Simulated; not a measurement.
Molecular dynamics, with input and output: CH7BFNO (part 1 of 3)

- system: CH7BFNO
- method: RKS B3LYP/cc-pVDZ

It belongs to a series of runs on one base structure; here: dynamics from the highest image of the converged band.

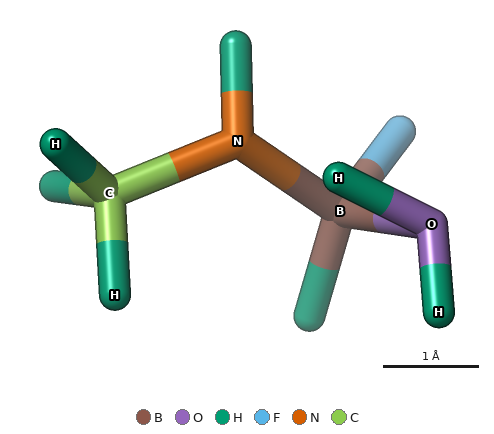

**Figure 1.** The input geometry (stick view, seen at a tilt).

### Input file
```yaml
crystal:
  periodic: [false, false, false]
  atoms:
    - { symbol: B, position_ang: [0.354713, 0.377638, 0.178957] }
    - { symbol: O, position_ang: [-0.533602, -0.226684, 1.418924] }
    - { symbol: H, position_ang: [-1.378442, -0.584922, 1.106898] }
    - { symbol: F, position_ang: [1.648727, -0.069082, 0.335605] }
    - { symbol: H, position_ang: [-0.195342, 0.137595, -0.877975] }
    - { symbol: "N", position_ang: [0.137453, 1.825172, 0.727803] }
    - { symbol: H, position_ang: [0.991044, 2.186659, 1.157993] }
    - { symbol: C, position_ang: [-0.509009, 2.842801, -0.103944] }
    - { symbol: H, position_ang: [-1.444006, 2.437236, -0.519542] }
    - { symbol: H, position_ang: [-0.761404, 3.736184, 0.489827] }
    - { symbol: H, position_ang: [0.123305, 3.157469, -0.953348] }
    - { symbol: H, position_ang: [-0.568838, 0.927433, 1.529899] }
basis:
  gaussian: { orbitals: cc-pVDZ }
hamiltonian:
  xc: b3lyp
md:
  timestep: 0.5
  n_steps: 200
  ensemble: nve
  temperature: 300.0
  initial_velocities: maxwell_boltzmann
  seed: 9206
```

Launched with:
```bash
dft run input.yaml --threads 2 --pin off --max-ram 3072MiB --backend cpu --events-out ev --progress --plain --runs-dir out
```

### What the program printed
```
Engine: dft, aarch64-unknown-linux-gnu
Functional definition: B3LYP
  parameter a0 = 0.2
  parameter ax = 0.72
  parameter ac = 0.81
  exchange = (1 - a0 - ax)*slater_x + ax*b88_x + a0*exact_x
  correlation = (1 - ac)*vwn_rpa_c + ac*lyp_c
1103 factors; integrals over basis functions are off by at most 2.8e-4 eV
mean field evaluation 1: about -8076.0666 eV, gradient 6.3e1 eV
mean field evaluation 2: about -8070.3869 eV, gradient 8.3e1 eV
mean field evaluation 4: about -8083.7043 eV, gradient 2.6e0 eV
mean field evaluation 8: about -8083.7681 eV, gradient 8.6e-2 eV
mean field -8083.76806562 eV, -297.0729970368 hartree, gradient 6.4e-5 eV, S^2 0.000000; 0 other end points of the search recorded, 0 dependent functions left out
the calculation of the forces begins
reference -8083.76829211 eV, -297.0730053603 hartree; 21, 21 occupied and 84, 84 virtual orbitals, 1103 factors
md step     0: t =     0.00 fs  T =   300.0 K  F+E_penalty+E_count = -8083.76806562 eV  E_kin = 0.387780 eV  conserved = -8083.38028562 eV  (25 SCF iters)
these checks for a lower state are left out or cut short: starts, cluster_reference, orbital_swaps, neighbouring_geometries, increment
1103 factors; integrals over basis functions are off by at most 2.8e-4 eV
mean field evaluation 16: about -8083.7077 eV, gradient 1.0e0 eV
mean field -8083.76132769 eV, -297.0727494224 hartree, gradient 7.5e-6 eV, S^2 0.000000; 0 other end points of the search recorded, 0 dependent functions left out
the calculation of the forces begins
reference -8083.76155434 eV, -297.0727577517 hartree; 21, 21 occupied and 84, 84 virtual orbitals, 1103 factors
md step     1: t =     0.50 fs  T =   294.8 K  F+E_penalty+E_count = -8083.76132769 eV  E_kin = 0.381121 eV  conserved = -8083.38020705 eV  (31 SCF iters)
[... from here on the SCF iterations and repeated set-up lines of each step are left out, up to the last step ...]
md step     2: t =     1.00 fs  T =   280.5 K  F+E_penalty+E_count = -8083.74252274 eV  E_kin = 0.362587 eV  conserved = -8083.37993588 eV  (31 SCF iters)
md step     3: t =     1.50 fs  T =   260.3 K  F+E_penalty+E_count = -8083.71597396 eV  E_kin = 0.336416 eV  conserved = -8083.37955757 eV  (32 SCF iters)
md step     4: t =     2.00 fs  T =   238.6 K  F+E_penalty+E_count = -8083.68762032 eV  E_kin = 0.308408 eV  conserved = -8083.37921222 eV  (31 SCF iters)
md step     5: t =     2.50 fs  T =   219.6 K  F+E_penalty+E_count = -8083.66286131 eV  E_kin = 0.283831 eV  conserved = -8083.37903045 eV  (32 SCF iters)
md step     6: t =     3.00 fs  T =   205.4 K  F+E_penalty+E_count = -8083.64456946 eV  E_kin = 0.265505 eV  conserved = -8083.37906474 eV  (31 SCF iters)
md step     7: t =     3.50 fs  T =   195.7 K  F+E_penalty+E_count = -8083.63228927 eV  E_kin = 0.253026 eV  conserved = -8083.37926317 eV  (31 SCF iters)
md step     8: t =     4.00 fs  T =   188.4 K  F+E_penalty+E_count = -8083.62301059 eV  E_kin = 0.243506 eV  conserved = -8083.37950429 eV  (31 SCF iters)
md step     9: t =     4.50 fs  T =   180.5 K  F+E_penalty+E_count = -8083.61300252 eV  E_kin = 0.233336 eV  conserved = -8083.37966664 eV  (32 SCF iters)
md step    10: t =     5.00 fs  T =   170.2 K  F+E_penalty+E_count = -8083.59968069 eV  E_kin = 0.219997 eV  conserved = -8083.37968410 eV  (31 SCF iters)
md step    11: t =     5.50 fs  T =   157.1 K  F+E_penalty+E_count = -8083.58266298 eV  E_kin = 0.203102 eV  conserved = -8083.37956078 eV  (31 SCF iters)
md step    12: t =     6.00 fs  T =   142.7 K  F+E_penalty+E_count = -8083.56376213 eV  E_kin = 0.184412 eV  conserved = -8083.37935010 eV  (31 SCF iters)
md step    13: t =     6.50 fs  T =   129.3 K  F+E_penalty+E_count = -8083.54619885 eV  E_kin = 0.167077 eV  conserved = -8083.37912194 eV  (31 SCF iters)
md step    14: t =     7.00 fs  T =   119.6 K  F+E_penalty+E_count = -8083.53352772 eV  E_kin = 0.154591 eV  conserved = -8083.37893630 eV  (31 SCF iters)
md step    15: t =     7.50 fs  T =   115.9 K  F+E_penalty+E_count = -8083.52869516 eV  E_kin = 0.149866 eV  conserved = -8083.37882914 eV  (31 SCF iters)
md step    16: t =     8.00 fs  T =   119.6 K  F+E_penalty+E_count = -8083.53345995 eV  E_kin = 0.154649 eV  conserved = -8083.37881114 eV  (26 SCF iters)
md step    17: t =     8.50 fs  T =   131.0 K  F+E_penalty+E_count = -8083.54821630 eV  E_kin = 0.169342 eV  conserved = -8083.37887412 eV  (31 SCF iters)
md step    18: t =     9.00 fs  T =   149.4 K  F+E_penalty+E_count = -8083.57212631 eV  E_kin = 0.193125 eV  conserved = -8083.37900102 eV  (31 SCF iters)
md step    19: t =     9.50 fs  T =   173.5 K  F+E_penalty+E_count = -8083.60340071 eV  E_kin = 0.224223 eV  conserved = -8083.37917775 eV  (30 SCF iters)
md step    20: t =    10.00 fs  T =   201.3 K  F+E_penalty+E_count = -8083.63956915 eV  E_kin = 0.260174 eV  conserved = -8083.37939521 eV  (30 SCF iters)
md step    21: t =    10.50 fs  T =   230.6 K  F+E_penalty+E_count = -8083.67769969 eV  E_kin = 0.298060 eV  conserved = -8083.37963928 eV  (30 SCF iters)
md step    22: t =    11.00 fs  T =   259.0 K  F+E_penalty+E_count = -8083.71469882 eV  E_kin = 0.334824 eV  conserved = -8083.37987457 eV  (30 SCF iters)
md step    23: t =    11.50 fs  T =   284.6 K  F+E_penalty+E_count = -8083.74792517 eV  E_kin = 0.367894 eV  conserved = -8083.38003155 eV  (31 SCF iters)
md step    24: t =    12.00 fs  T =   306.5 K  F+E_penalty+E_count = -8083.77625218 eV  E_kin = 0.396234 eV  conserved = -8083.38001777 eV  (30 SCF iters)
md step    25: t =    12.50 fs  T =   326.2 K  F+E_penalty+E_count = -8083.80135787 eV  E_kin = 0.421596 eV  conserved = -8083.37976207 eV  (30 SCF iters)
md step    26: t =    13.00 fs  T =   347.6 K  F+E_penalty+E_count = -8083.82853566 eV  E_kin = 0.449243 eV  conserved = -8083.37929238 eV  (30 SCF iters)
md step    27: t =    13.50 fs  T =   376.8 K  F+E_penalty+E_count = -8083.86590949 eV  E_kin = 0.487100 eV  conserved = -8083.37880936 eV  (30 SCF iters)
md step    28: t =    14.00 fs  T =   419.7 K  F+E_penalty+E_count = -8083.92114742 eV  E_kin = 0.542490 eV  conserved = -8083.37865751 eV  (30 SCF iters)
md step    29: t =    14.50 fs  T =   477.5 K  F+E_penalty+E_count = -8083.99637491 eV  E_kin = 0.617271 eV  conserved = -8083.37910423 eV  (31 SCF iters)
md step    30: t =    15.00 fs  T =   545.0 K  F+E_penalty+E_count = -8084.08454819 eV  E_kin = 0.704483 eV  conserved = -8083.38006567 eV  (30 SCF iters)
md step    31: t =    15.50 fs  T =   611.1 K  F+E_penalty+E_count = -8084.17097328 eV  E_kin = 0.789872 eV  conserved = -8083.38110157 eV  (30 SCF iters)
md step    32: t =    16.00 fs  T =   663.9 K  F+E_penalty+E_count = -8084.23985559 eV  E_kin = 0.858120 eV  conserved = -8083.38173524 eV  (30 SCF iters)
md step    33: t =    16.50 fs  T =   696.0 K  F+E_penalty+E_count = -8084.28139075 eV  E_kin = 0.899633 eV  conserved = -8083.38175743 eV  (30 SCF iters)
md step    34: t =    17.00 fs  T =   706.9 K  F+E_penalty+E_count = -8084.29503473 eV  E_kin = 0.913770 eV  conserved = -8083.38126438 eV  (27 SCF iters)
md step    35: t =    17.50 fs  T =   702.3 K  F+E_penalty+E_count = -8084.28825677 eV  E_kin = 0.907753 eV  conserved = -8083.38050348 eV  (30 SCF iters)
md step    36: t =    18.00 fs  T =   691.0 K  F+E_penalty+E_count = -8084.27286900 eV  E_kin = 0.893144 eV  conserved = -8083.37972468 eV  (30 SCF iters)
md step    37: t =    18.50 fs  T =   682.4 K  F+E_penalty+E_count = -8084.26114165 eV  E_kin = 0.882026 eV  conserved = -8083.37911548 eV  (30 SCF iters)
md step    38: t =    19.00 fs  T =   683.9 K  F+E_penalty+E_count = -8084.26276708 eV  E_kin = 0.883969 eV  conserved = -8083.37879837 eV  (30 SCF iters)
md step    39: t =    19.50 fs  T =   699.4 K  F+E_penalty+E_count = -8084.28282379 eV  E_kin = 0.903982 eV  conserved = -8083.37884146 eV  (30 SCF iters)
md step    40: t =    20.00 fs  T =   728.3 K  F+E_penalty+E_count = -8084.32065399 eV  E_kin = 0.941399 eV  conserved = -8083.37925533 eV  (30 SCF iters)
md step    41: t =    20.50 fs  T =   765.7 K  F+E_penalty+E_count = -8084.36972534 eV  E_kin = 0.989747 eV  conserved = -8083.37997864 eV  (30 SCF iters)
md step    42: t =    21.00 fs  T =   802.9 K  F+E_penalty+E_count = -8084.41870441 eV  E_kin = 1.037846 eV  conserved = -8083.38085812 eV  (30 SCF iters)
md step    43: t =    21.50 fs  T =   829.6 K  F+E_penalty+E_count = -8084.45400769 eV  E_kin = 1.072371 eV  conserved = -8083.38163691 eV  (30 SCF iters)
md step    44: t =    22.00 fs  T =   837.1 K  F+E_penalty+E_count = -8084.46395118 eV  E_kin = 1.081978 eV  conserved = -8083.38197355 eV  (30 SCF iters)
md step    45: t =    22.50 fs  T =   822.0 K  F+E_penalty+E_count = -8084.44403101 eV  E_kin = 1.062472 eV  conserved = -8083.38155908 eV  (30 SCF iters)
md step    46: t =    23.00 fs  T =   789.9 K  F+E_penalty+E_count = -8084.40135795 eV  E_kin = 1.020981 eV  conserved = -8083.38037691 eV  (30 SCF iters)
md step    47: t =    23.50 fs  T =   754.7 K  F+E_penalty+E_count = -8084.35440951 eV  E_kin = 0.975471 eV  conserved = -8083.37893864 eV  (30 SCF iters)
md step    48: t =    24.00 fs  T =   732.6 K  F+E_penalty+E_count = -8084.32504669 eV  E_kin = 0.946942 eV  conserved = -8083.37810448 eV  (30 SCF iters)
md step    49: t =    24.50 fs  T =   733.0 K  F+E_penalty+E_count = -8084.32584752 eV  E_kin = 0.947446 eV  conserved = -8083.37840166 eV  (30 SCF iters)
md step    50: t =    25.00 fs  T =   752.7 K  F+E_penalty+E_count = -8084.35246790 eV  E_kin = 0.972935 eV  conserved = -8083.37953291 eV  (30 SCF iters)
md step    51: t =    25.50 fs  T =   779.1 K  F+E_penalty+E_count = -8084.38781559 eV  E_kin = 1.007115 eV  conserved = -8083.38070070 eV  (30 SCF iters)
md step    52: t =    26.00 fs  T =   798.7 K  F+E_penalty+E_count = -8084.41366968 eV  E_kin = 1.032371 eV  conserved = -8083.38129825 eV  (26 SCF iters)
md step    53: t =    26.50 fs  T =   803.7 K  F+E_penalty+E_count = -8084.42001974 eV  E_kin = 1.038815 eV  conserved = -8083.38120517 eV  (30 SCF iters)
md step    54: t =    27.00 fs  T =   794.3 K  F+E_penalty+E_count = -8084.40741218 eV  E_kin = 1.026775 eV  conserved = -8083.38063726 eV  (30 SCF iters)
md step    55: t =    27.50 fs  T =   776.8 K  F+E_penalty+E_count = -8084.38402752 eV  E_kin = 1.004126 eV  conserved = -8083.37990110 eV  (30 SCF iters)
md step    56: t =    28.00 fs  T =   759.5 K  F+E_penalty+E_count = -8084.36103935 eV  E_kin = 0.981789 eV  conserved = -8083.37925009 eV  (30 SCF iters)
md step    57: t =    28.50 fs  T =   750.2 K  F+E_penalty+E_count = -8084.34858753 eV  E_kin = 0.969751 eV  conserved = -8083.37883644 eV  (30 SCF iters)
md step    58: t =    29.00 fs  T =   753.9 K  F+E_penalty+E_count = -8084.35323678 eV  E_kin = 0.974516 eV  conserved = -8083.37872064 eV  (30 SCF iters)
md step    59: t =    29.50 fs  T =   772.1 K  F+E_penalty+E_count = -8084.37687783 eV  E_kin = 0.997972 eV  conserved = -8083.37890605 eV  (30 SCF iters)
md step    60: t =    30.00 fs  T =   802.4 K  F+E_penalty+E_count = -8084.41660452 eV  E_kin = 1.037237 eV  conserved = -8083.37936727 eV  (30 SCF iters)
md step    61: t =    30.50 fs  T =   839.5 K  F+E_penalty+E_count = -8084.46513901 eV  E_kin = 1.085086 eV  conserved = -8083.38005279 eV  (30 SCF iters)
md step    62: t =    31.00 fs  T =   874.9 K  F+E_penalty+E_count = -8084.51179418 eV  E_kin = 1.130947 eV  conserved = -8083.38084738 eV  (30 SCF iters)
md step    63: t =    31.50 fs  T =   899.7 K  F+E_penalty+E_count = -8084.54449556 eV  E_kin = 1.162973 eV  conserved = -8083.38152239 eV  (30 SCF iters)
md step    64: t =    32.00 fs  T =   906.5 K  F+E_penalty+E_count = -8084.55344961 eV  E_kin = 1.171695 eV  conserved = -8083.38175502 eV  (30 SCF iters)
md step    65: t =    32.50 fs  T =   893.3 K  F+E_penalty+E_count = -8084.53597372 eV  E_kin = 1.154672 eV  conserved = -8083.38130157 eV  (30 SCF iters)
md step    66: t =    33.00 fs  T =   866.1 K  F+E_penalty+E_count = -8084.49977117 eV  E_kin = 1.119479 eV  conserved = -8083.38029196 eV  (30 SCF iters)
md step    67: t =    33.50 fs  T =   836.4 K  F+E_penalty+E_count = -8084.46050266 eV  E_kin = 1.081169 eV  conserved = -8083.37933348 eV  (30 SCF iters)
md step    68: t =    34.00 fs  T =   815.1 K  F+E_penalty+E_count = -8084.43264504 eV  E_kin = 1.053562 eV  conserved = -8083.37908322 eV  (30 SCF iters)
md step    69: t =    34.50 fs  T =   804.8 K  F+E_penalty+E_count = -8084.41996542 eV  E_kin = 1.040349 eV  conserved = -8083.37961633 eV  (30 SCF iters)
md step    70: t =    35.00 fs  T =   799.9 K  F+E_penalty+E_count = -8084.41435903 eV  E_kin = 1.033965 eV  conserved = -8083.38039447 eV  (26 SCF iters)
md step    71: t =    35.50 fs  T =   791.2 K  F+E_penalty+E_count = -8084.40355114 eV  E_kin = 1.022699 eV  conserved = -8083.38085237 eV  (30 SCF iters)
md step    72: t =    36.00 fs  T =   772.7 K  F+E_penalty+E_count = -8084.37958306 eV  E_kin = 0.998756 eV  conserved = -8083.38082692 eV  (31 SCF iters)
md step    73: t =    36.50 fs  T =   743.7 K  F+E_penalty+E_count = -8084.34175313 eV  E_kin = 0.961274 eV  conserved = -8083.38047926 eV  (30 SCF iters)
md step    74: t =    37.00 fs  T =   707.6 K  F+E_penalty+E_count = -8084.29462549 eV  E_kin = 0.914594 eV  conserved = -8083.38003109 eV  (30 SCF iters)
md step    75: t =    37.50 fs  T =   669.3 K  F+E_penalty+E_count = -8084.24476341 eV  E_kin = 0.865142 eV  conserved = -8083.37962095 eV  (31 SCF iters)
md step    76: t =    38.00 fs  T =   633.7 K  F+E_penalty+E_count = -8084.19846789 eV  E_kin = 0.819164 eV  conserved = -8083.37930377 eV  (30 SCF iters)
md step    77: t =    38.50 fs  T =   604.7 K  F+E_penalty+E_count = -8084.16072333 eV  E_kin = 0.781618 eV  conserved = -8083.37910485 eV  (31 SCF iters)
md step    78: t =    39.00 fs  T =   584.6 K  F+E_penalty+E_count = -8084.13466044 eV  E_kin = 0.755603 eV  conserved = -8083.37905700 eV  (31 SCF iters)
md step    79: t =    39.50 fs  T =   573.9 K  F+E_penalty+E_count = -8084.12100217 eV  E_kin = 0.741802 eV  conserved = -8083.37920058 eV  (30 SCF iters)
md step    80: t =    40.00 fs  T =   570.9 K  F+E_penalty+E_count = -8084.11750243 eV  E_kin = 0.737955 eV  conserved = -8083.37954723 eV  (30 SCF iters)
md step    81: t =    40.50 fs  T =   571.6 K  F+E_penalty+E_count = -8084.11891972 eV  E_kin = 0.738897 eV  conserved = -8083.38002288 eV  (30 SCF iters)
md step    82: t =    41.00 fs  T =   570.9 K  F+E_penalty+E_count = -8084.11834336 eV  E_kin = 0.737918 eV  conserved = -8083.38042545 eV  (30 SCF iters)
md step    83: t =    41.50 fs  T =   564.7 K  F+E_penalty+E_count = -8084.11037848 eV  E_kin = 0.729909 eV  conserved = -8083.38046922 eV  (30 SCF iters)
md step    84: t =    42.00 fs  T =   553.4 K  F+E_penalty+E_count = -8084.09531357 eV  E_kin = 0.715324 eV  conserved = -8083.37998998 eV  (30 SCF iters)
md step    85: t =    42.50 fs  T =   543.0 K  F+E_penalty+E_count = -8084.08114124 eV  E_kin = 0.701919 eV  conserved = -8083.37922257 eV  (30 SCF iters)
md step    86: t =    43.00 fs  T =   542.2 K  F+E_penalty+E_count = -8084.07965341 eV  E_kin = 0.700864 eV  conserved = -8083.37878917 eV  (30 SCF iters)
md step    87: t =    43.50 fs  T =   555.6 K  F+E_penalty+E_count = -8084.09729118 eV  E_kin = 0.718135 eV  conserved = -8083.37915665 eV  (30 SCF iters)
md step    88: t =    44.00 fs  T =   579.0 K  F+E_penalty+E_count = -8084.12856681 eV  E_kin = 0.748473 eV  conserved = -8083.38009395 eV  (28 SCF iters)
md step    89: t =    44.50 fs  T =   602.3 K  F+E_penalty+E_count = -8084.15941879 eV  E_kin = 0.778529 eV  conserved = -8083.38088988 eV  (30 SCF iters)
md step    90: t =    45.00 fs  T =   616.1 K  F+E_penalty+E_count = -8084.17747409 eV  E_kin = 0.796417 eV  conserved = -8083.38105723 eV  (29 SCF iters)
md step    91: t =    45.50 fs  T =   618.0 K  F+E_penalty+E_count = -8084.17942046 eV  E_kin = 0.798763 eV  conserved = -8083.38065704 eV  (30 SCF iters)
```

The B3LYP/cc-pVDZ dynamics run behind this (12 atoms in its input) took 9 min of wall time on 2 threads of Arm Neoverse V2, with a peak memory of 0.21 GiB. The host was shared, so the time is rough. The program was a development build.
